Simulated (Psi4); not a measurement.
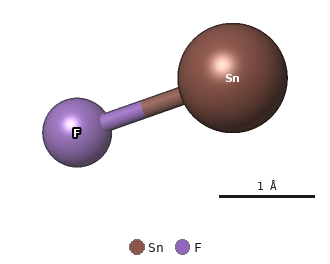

Figure 1. The input geometry (ball-and-stick view, seen at an oblique angle). Sticks mark near contacts. Bond lengths as drawn: F–Sn 1.95 Å.

Geometry relaxation, with input and output: SnF (part 1 of 4)

System: SnF, multiplicity 2.
Method: MP2/def2-TZVP, UHF, core potentials def2 (Psi4 1.11).

## Input file (job.py)
```python
import psi4

psi4.set_memory(1600000000)
psi4.set_num_threads(1)
psi4.core.set_output_file('fsn.out', False)

geom = psi4.geometry("""
0 2
Sn     0.338900    -0.053700     1.423200
F      0.966900    -1.775900     0.754300
symmetry c1
""")

options = {'basis': 'def2-TZVP', 'reference': 'uhf', 'geom_maxiter': 50, 'num_frozen_docc': 5}
psi4.set_options(options)

e, wfn = psi4.optimize("mp2", return_wfn=True)
print('E =', round(e, 9))
print(geom.to_string(dtype='xyz', units='Angstrom'))
```

Machine: 1 thread of Intel Xeon (Granite Rapids), 64 GiB of memory available, shared host.

Run as:
```bash
python job.py
```

## Output
```
gradient() will perform analytic gradient computation.
    For method 'MP2', SCF Algorithm Type (re)set to DISK_DF.

   => Loading Basis Set <=

    Name: DEF2-TZVP
    Role: ORBITAL
    Keyword: BASIS

    !!!  WARNING: ECP capability is in beta. Please check occupations closely.  !!!

         ---------------------------------------------------------
                                   SCF
                              UHF Reference
                        1 Threads,   1525 MiB Core
         ---------------------------------------------------------

  ==> Geometry <==

    Molecular point group: c1
    Full point group: C_inf_v

    Geometry (in Angstrom), charge = 0, multiplicity = 2:

       Center              X                  Y                   Z               Mass
    ------------   -----------------  -----------------  -----------------  -----------------
         SN          -0.000000000000     0.000000000000     0.266900334455   119.902201630000
         F            0.000000000000    -0.000000000000    -1.684454079791    18.998403162730

  Running in c1 symmetry.

  Rotational constants: A = ************  B =      0.26995  C =      0.26995 [cm^-1]
  Rotational constants: A = ************  B =   8092.91108  C =   8092.91108 [MHz]
  Nuclear repulsion =   53.694545156784990

  Charge       = 0
  Multiplicity = 2
  Electrons    = 31
  Nalpha       = 16
  Nbeta        = 15

  ==> Algorithm <==

  SCF Algorithm Type is DISK_DF.
  DIIS enabled.
  MOM disabled.
  Fractional occupation disabled.
  Guess Type is SAD.
  Energy threshold   = 1.00e-10
  Density threshold  = 1.00e-10
  Integral threshold = 1.00e-12

  ==> Primary Basis <==

  Basis Set: DEF2-TZVP
    Blend: DEF2-TZVP
    Number of shells: 27
    Number of basis functions: 81
    Number of Cartesian functions: 95
    Spherical Harmonics?: true
    Max angular momentum: 3

  Core potential: DEF2-TZVP
    Number of shells: 4
    Number of ECP primitives: 18
    Number of ECP core electrons: 28
    Max angular momentum: 3

   => Loading Basis Set <=

    Name: (DEF2-TZVP AUX)
    Role: JKFIT
    Keyword: DF_BASIS_SCF

  ==> Integral Setup <==

  ==> DiskDFJK: Density-Fitted J/K Matrices <==

    J tasked:                  Yes
    K tasked:                  Yes
    wK tasked:                  No
    Integrals threads:           1
    Memory [MiB]:             1144
    Algorithm:                Core
    Integral Cache:           SAVE
    Schwarz Cutoff:          1E-12
    Fitting Condition:       1E-10

   => Auxiliary Basis Set <=

  Basis Set: (DEF2-TZVP AUX)
    Blend: DEF2-UNIVERSAL-JKFIT
    Number of shells: 71
    Number of basis functions: 295
    Number of Cartesian functions: 402
    Spherical Harmonics?: true
    Max angular momentum: 5

  Minimum eigenvalue in the overlap matrix is 4.2262928335E-03.
  Reciprocal condition number of the overlap matrix is 1.0662133395E-03.
    Using symmetric orthogonalization.

  ==> Pre-Iterations <==

  SCF Guess: Superposition of Atomic Densities via on-the-fly atomic UHF (no occupation information).

 WARNING: Atomic UHF is not converging! Try casting from a smaller basis or call Rob at CCMST.
   -------------------------
    Irrep   Nso     Nmo
   -------------------------
     A         81      81
   -------------------------
    Total      81      81
   -------------------------

  ==> Iterations <==

                           Total Energy        Delta E     RMS |[F,P]|

   @DF-UHF iter SAD:  -310.98406073303767   -3.10984e+02   0.00000e+00
   @DF-UHF iter   1:  -312.75608821039964   -1.77203e+00   6.64707e-03 DIIS/ADIIS
   @DF-UHF iter   2:  -312.82410912585146   -6.80209e-02   4.73712e-03 DIIS/ADIIS
   @DF-UHF iter   3:  -312.86208898271866   -3.79799e-02   5.45374e-04 DIIS/ADIIS
   @DF-UHF iter   4:  -312.86297017116487   -8.81188e-04   1.94648e-04 DIIS/ADIIS
   @DF-UHF iter   5:  -312.86319333041018   -2.23159e-04   4.22997e-05 DIIS
   @DF-UHF iter   6:  -312.86321814438861   -2.48140e-05   1.88727e-05 DIIS
   @DF-UHF iter   7:  -312.86322449816777   -6.35378e-06   1.09048e-05 DIIS
   @DF-UHF iter   8:  -312.86322721065932   -2.71249e-06   5.03177e-06 DIIS
   @DF-UHF iter   9:  -312.86322771772063   -5.07061e-07   1.78896e-06 DIIS
   @DF-UHF iter  10:  -312.86322776355411   -4.58335e-08   6.40171e-07 DIIS
   @DF-UHF iter  11:  -312.86322776848920   -4.93509e-09   2.20437e-07 DIIS
   @DF-UHF iter  12:  -312.86322776912453   -6.35339e-10   6.98436e-08 DIIS
   @DF-UHF iter  13:  -312.86322776918723   -6.26983e-11   2.68325e-08 DIIS
   @DF-UHF iter  14:  -312.86322776919474   -7.50333e-12   1.09207e-08 DIIS
   @DF-UHF iter  15:  -312.86322776919576   -1.02318e-12   5.27020e-09 DIIS
   @DF-UHF iter  16:  -312.86322776919638   -6.25278e-13   2.76749e-09 DIIS
   @DF-UHF iter  17:  -312.86322776919633    5.68434e-14   1.95393e-09 DIIS
   @DF-UHF iter  18:  -312.86322776919627    5.68434e-14   1.21565e-09 DIIS
   @DF-UHF iter  19:  -312.86322776919644   -1.70530e-13   6.66921e-10 DIIS
   @DF-UHF iter  20:  -312.86322776919667   -2.27374e-13   2.72962e-10 DIIS
   @DF-UHF iter  21:  -312.86322776919656    1.13687e-13   1.49327e-10 DIIS
   @DF-UHF iter  22:  -312.86322776919667   -1.13687e-13   7.88611e-11 DIIS
  Energy and wave function converged.

  ==> Post-Iterations <==

   @Spin Contamination Metric:   1.647154917E-02
   @S^2 Expected:                7.500000000E-01
   @S^2 Observed:                7.664715492E-01
   @S   Expected:                5.000000000E-01
   @S   Observed:                5.000000000E-01

    Orbital Energies [Eh]
    ---------------------

    Alpha Occupied:

       1A    -26.218305     2A     -5.884021     3A     -4.074776
       4A     -4.070787     5A     -4.066553     6A     -1.505197
       7A     -1.339549     8A     -1.338595     9A     -1.338094
      10A     -1.329945    11A     -1.322472    12A     -0.656264
      13A     -0.592727    14A     -0.577373    15A     -0.473832
      16A     -0.266987

    Alpha Virtual:

      17A     -0.011836    18A      0.063383    19A      0.164734
      20A      0.178200    21A      0.222636    22A      0.264717
      23A      0.265718    24A      0.301571    25A      0.317031
      26A      0.328352    27A      0.368918    28A      0.779135
      29A      0.844851    30A      0.844944    31A      0.872022
      32A      0.872798    33A      0.874440    34A      0.893782
      35A      0.893785    36A      0.902754    37A      0.902907
      38A      1.005553    39A      1.012785    40A      1.166547
      41A      1.201034    42A      1.319459    43A      1.319500
      44A      1.326518    45A      1.329023    46A      1.465660
      47A      2.315160    48A      2.315178    49A      2.468108
      50A      2.474785    51A      2.545152    52A      2.545157
      53A      2.558762    54A      2.583250    55A      2.585956
      56A      2.718145    57A      2.729006    58A      2.906613
      59A      3.469743    60A      3.740080    61A      3.742526
      62A      4.027288    63A      4.396173    64A      7.459207
      65A      7.459252    66A      7.466888    67A      7.466948
      68A      7.469226    69A      7.471180    70A      7.490388
      71A      8.953160    72A      8.953161    73A      9.083857
      74A      9.084152    75A      9.337878    76A     36.687363
      77A     37.354340    78A     37.356556    79A     37.508292
      80A     58.629329    81A    113.978512

    Beta Occupied:

       1A    -26.215935     2A     -5.880982     3A     -4.075779
       4A     -4.067612     5A     -4.059667     6A     -1.499658
       7A     -1.339006     8A     -1.337234     9A     -1.333082
      10A     -1.325206    11A     -1.317389    12A     -0.635971
      13A     -0.576209    14A     -0.572585    15A     -0.425833

    Beta Virtual:

      16A     -0.000433    17A      0.036890    18A      0.073966
      19A      0.182511    20A      0.208700    21A      0.230498
      22A      0.304265    23A      0.307113    24A      0.315809
      25A      0.331204    26A      0.357375    27A      0.388367
      28A      0.781525    29A      0.846012    30A      0.856850
      31A      0.875473    32A      0.878562    33A      0.910011
      34A      0.922879    35A      0.923289    36A      0.927212
      37A      0.927515    38A      1.008929    39A      1.034176
      40A      1.174419    41A      1.203760    42A      1.326776
      43A      1.346697    44A      1.346725    45A      1.352337
      46A      1.475044    47A      2.317139    48A      2.317145
      49A      2.468675    50A      2.479042    51A      2.551112
      52A      2.551137    53A      2.560456    54A      2.587091
      55A      2.591460    56A      2.718960    57A      2.734788
      58A      2.909231    59A      3.475039    60A      3.743420
      61A      3.747917    62A      4.030148    63A      4.398854
      64A      7.460468    65A      7.460613    66A      7.468113
      67A      7.468648    68A      7.470243    69A      7.473223
      70A      7.491502    71A      8.957663    72A      8.957672
      73A      9.084888    74A      9.089113    75A      9.340252
      76A     36.688692    77A     37.354256    78A     37.361582
      79A     37.508025    80A     58.630683    81A    113.978638

    Final Occupation by Irrep:
              A
    DOCC [    15 ]
    SOCC [     1 ]
    NA   [    16 ]
    NB   [    15 ]

  @DF-UHF Final Energy:  -312.86322776919667

   => Energetics <=

    Nuclear Repulsion Energy =             53.6945451567849901
    One-Electron Energy =                -623.3979224387221620
    Two-Electron Energy =                 256.8401495127404814
    Total Energy =                       -312.8632277691966692

  UHF NO Occupations:
  HONO-2 :   14  A 1.9998792
  HONO-1 :   15  A 1.9919826
  HONO-0 :   16  A 1.0000000
  LUNO+0 :   17  A 0.0080174
  LUNO+1 :   18  A 0.0001208
  LUNO+2 :   19  A 0.0000512
  LUNO+3 :   20  A 0.0000291

Computation Completed

Properties will be evaluated at   0.000000,   0.000000,   0.000000 [a0]

Properties computed using the SCF density matrix

 Multipole Moments:

 ------------------------------------------------------------------------------------
     Multipole            Electronic (a.u.)      Nuclear  (a.u.)        Total (a.u.)
 ------------------------------------------------------------------------------------

 L = 1.  Multiply by 2.5417464519 to convert [e a0] to [Debye]
 Dipole X            :         -0.0000000            0.0000000           -0.0000000
 Dipole Y            :         -0.0000000           -0.0000000           -0.0000000
 Dipole Z            :         18.7311342          -17.5523042            1.1788301
 Magnitude           :                                                    1.1788301

 ------------------------------------------------------------------------------------

	total time  =          1 seconds =       0.02 minutes
  Constructing Basis Sets for DFOCC...

   => Loading Basis Set <=

    Name: (DEF2-TZVP AUX)
    Role: RIFIT
    Keyword: DF_BASIS_CC

  Module DFOCC Options:
  ----------------------------------------------------------------------------
  ACTIVE                        => (empty)
  BASIS_RELATIVISTIC            => (empty)
  BENCH                         => (empty)
  CC_DIIS_MAX_VECS              => (empty)
  CC_DIIS_MIN_VECS              => (empty)
  CC_LAMBDA                     => (empty)
  CC_MAXITER                    => (empty)
  CC_TYPE                       => (empty)
  CHOLESKY                      => (empty)
  CHOLESKY_TOLERANCE            => (empty)
  CI_TYPE                       => (empty)
  COMPUT_S2                     => (empty)
  CUBEPROP_BASIS_FUNCTIONS      => (empty)
  CUBEPROP_FILEPATH             => (empty)
  CUBEPROP_ISOCONTOUR_THRESHOLD => (empty)
  CUBEPROP_ORBITALS             => (empty)
  CUBEPROP_TASKS                => (empty)
  CUBIC_BASIS_TOLERANCE         => (empty)
  CUBIC_BLOCK_MAX_POINTS        => (empty)
  CUBIC_GRID_OVERAGE            => (empty)
  CUBIC_GRID_SPACING            => (empty)
  CUTOFF                        => (empty)
  DDX                           => (empty)
  DEBUG                         => (empty)
  DERTYPE                       => FIRST           !
  DF_BASIS_CC                   => (empty)
  DIE_IF_NOT_CONVERGED          => (empty)
  DKH_ORDER                     => (empty)
  DOCC                          => (empty)
  DO_DIIS                       => (empty)
  DO_LEVEL_SHIFT                => (empty)
  DO_SCS                        => FALSE           !
  DO_SOS                        => FALSE           !
  E3_SCALE                      => (empty)
  EKT_IP                        => (empty)
  EXTERNAL_POTENTIAL_SYMMETRY   => (empty)
  E_CONVERGENCE                 => 1e-08           !
  FREEZE_CORE                   => (empty)
  FREEZE_CORE_POLICY            => (empty)
  FROZEN_DOCC                   => (empty)
  FROZEN_UOCC                   => (empty)
  HESS_TYPE                     => (empty)
  INTEGRAL_CUTOFF               => (empty)
  INTEGRAL_PACKAGE              => (empty)
  LEVEL_SHIFT                   => (empty)
  LINEQ_SOLVER                  => (empty)
  LITERAL_CFOUR                 => (empty)
  LS_THC_BASIS_TOLERANCE        => (empty)
  LS_THC_DF                     => (empty)
  LS_THC_PRUNING_SCHEME         => (empty)
  LS_THC_RADIAL_POINTS          => (empty)
  LS_THC_SPHERICAL_POINTS       => (empty)
  LS_THC_S_EPSILON              => (empty)
  LS_THC_WEIGHTS_TOLERANCE      => (empty)
  MAT_NUM_COLUMN_PRINT          => (empty)
  MAX_MOGRAD_CONVERGENCE        => (empty)
  MAX_RADIAL_MOMENT             => (empty)
  MBIS_D_CONVERGENCE            => (empty)
  MBIS_MAXITER                  => (empty)
  MBIS_PRUNING_SCHEME           => (empty)
  MBIS_RADIAL_POINTS            => (empty)
  MBIS_SPHERICAL_POINTS         => (empty)
  MOLDEN_WITH_VIRTUAL           => (empty)
  MOLDEN_WRITE                  => (empty)
  MO_DIIS_NUM_VECS              => (empty)
  MO_MAXITER                    => (empty)
  MO_STEP_MAX                   => (empty)
  MP2_AMP_TYPE                  => (empty)
  MP2_OS_SCALE                  => (empty)
  MP2_SOS_SCALE                 => (empty)
  MP2_SOS_SCALE2                => (empty)
  MP2_SS_SCALE                  => (empty)
  MP2_TYPE                      => (empty)
  MP_TYPE                       => (empty)
  NAT_ORBS                      => FALSE           !
  NUM_FROZEN_DOCC               => 5               !
  NUM_FROZEN_UOCC               => (empty)
  NUM_GPUS                      => (empty)
  OCC_ORBS_PRINT                => (empty)
  OEPROP                        => (empty)
  OO_SCALE                      => (empty)
  OPT_METHOD                    => (empty)
  ORBITAL_OPTIMIZER_PACKAGE     => (empty)
  ORB_OPT                       => FALSE           !
  ORB_RESP_SOLVER               => (empty)
  ORTH_TYPE                     => (empty)
  PARENT_SYMMETRY               => (empty)
  PCG_BETA_TYPE                 => (empty)
  PCG_CONVERGENCE               => (empty)
  PCG_MAXITER                   => (empty)
  PCM                           => (empty)
  PE                            => (empty)
  PPL_TYPE                      => (empty)
  PRINT                         => (empty)
  PRINT_NOONS                   => (empty)
  PROPERTIES                    => (empty)
  PROPERTIES_ORIGIN             => (empty)
  PUREAM                        => (empty)
  QCHF                          => (empty)
  QC_MODULE                     => (empty)
  RAS1                          => (empty)
  RAS2                          => (empty)
  RAS3                          => (empty)
  RAS4                          => (empty)
  READ_SCF_3INDEX               => (empty)
  REGULARIZATION                => (empty)
  REG_PARAM                     => (empty)
  RELATIVISTIC                  => (empty)
  REMP_A                        => (empty)
  RESTRICTED_DOCC               => (empty)
  RESTRICTED_UOCC               => (empty)
  RMS_MOGRAD_CONVERGENCE        => (empty)
  R_CONVERGENCE                 => (empty)
  SCF_TYPE                      => DISK_DF         !
  SCREENING                     => (empty)
  SCS_TYPE                      => (empty)
  SOCC                          => (empty)
  SOS_TYPE                      => (empty)
  TRIPLES_IABC_TYPE             => (empty)
  WFN                           => (empty)
  WFN_TYPE                      => DF-OMP2         !
  WRITER_FILE_LABEL             => (empty)
  ZORA_BASIS_TOLERANCE          => (empty)
  ZORA_NR_DEBUG                 => (empty)
  ZORA_PRUNING_SCHEME           => (empty)
  ZORA_RADIAL_POINTS            => (empty)
  ZORA_SPHERICAL_POINTS         => (empty)

	Warning: cc_lambda option is changed to TRUE
	For this residual convergence, default PCG convergence is:     1.00e-07
	For this energy convergence, default residual convergence is:     3.16e-07

 ==============================================================================
 ==============================================================================
 ==============================================================================

                       DF-MP2

 ==============================================================================
 ==============================================================================
 ==============================================================================

	MO spaces...

	 FC   AOCC   BOCC  AVIR   BVIR   FV
	------------------------------------------
	  5    11    10    65     66     0
	Reading DF integrals from disk ...
	Number of basis functions in the DF-HF basis: 295
	Number of basis functions in the DF-CC basis: 260

	Minimum required memory for amplitudes:     11.70 MB

	Computing DF-MP2 energy using SCF MOs (Canonical DF-MP2)...
	=======================================================================
	Nuclear Repulsion Energy (a.u.)    :    53.69454515678500
	DF-HF Energy (a.u.)                :  -312.86322776919667
	REF Energy (a.u.)                  :  -312.86322776919667
	Alpha-Alpha Contribution (a.u.)    :    -0.08597658007613
	Alpha-Beta Contribution (a.u.)     :    -0.36898524983151
	Beta-Beta Contribution (a.u.)      :    -0.07988363652283
	Scaled_SS Correlation Energy (a.u.):    -0.05528673886632
	Scaled_OS Correlation Energy (a.u.):    -0.44278229979781
	DF-SCS-MP2 Total Energy (a.u.)     :  -313.36129680786075
	DF-SOS-MP2 Total Energy (a.u.)     :  -313.34290859397765
	DF-SCS(N)-MP2 Total Energy (a.u.)  :  -313.15514175041085
	DF-MP2 Correlation Energy (a.u.)   :    -0.53484546643047
	DF-MP2 Total Energy (a.u.)         :  -313.39807323562712
	=======================================================================

	Computing unrelaxed response density matrices...
```

Timing: the Psi4 run behind this (2 atoms in its input) took 10 s of wall time on one thread of Intel Xeon 6975P-C (Granite Rapids). The machine was shared, so the time is rough.
